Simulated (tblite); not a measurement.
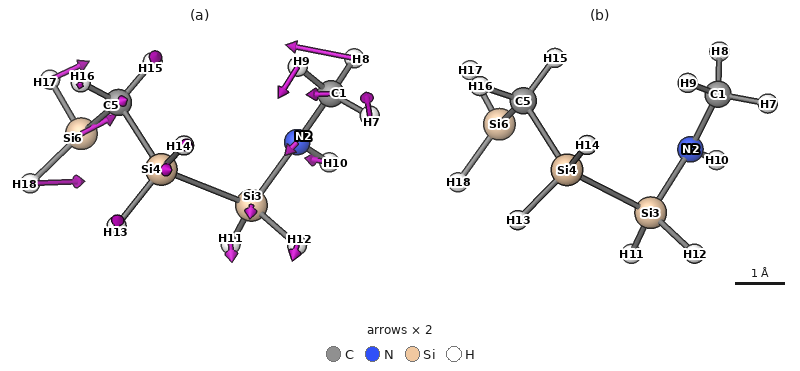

The structure of C₂H₁₂NSi₃ (multiplicity 2) before (left) and after (right) a relaxation, at one scale. The purple arrows give the displacements, magnified 2 times.

Style: ball-and-stick. Shown from a free direction.

Level of theory: GFN2-xTB geometry optimisation, gas phase (tblite 0.8.0). 

> Summarise the run.

Over 142 geometry steps the energy falls by 6.67 kcal/mol. The largest moves after the best rigid fit, 0.73 Å, are those of H8 and H18. By element the largest moves are H 0.73 Å, Si 0.43 Å, C 0.29 Å, N 0.20 Å. Among the contacts that change: Si4–C5 1.838 → 1.908 Å, C5–Si6 1.837 → 1.896 Å, Si4–H13 1.502 → 1.473 Å, Si6–H17 1.488 → 1.465 Å. Bond angles that change, for instance: Si3–N2–H10 106.9° → 117.5°, N2–Si3–H12 106.3° → 113.3°, Si3–Si4–H14 108.4° → 114.7°.

Run time: the GFN2-xTB geometry optimisation behind this (18 atoms in its input) took 0.94 s of wall time on one thread of Arm Neoverse V2, with a peak memory of 0.18 GiB. The host was shared with other jobs.
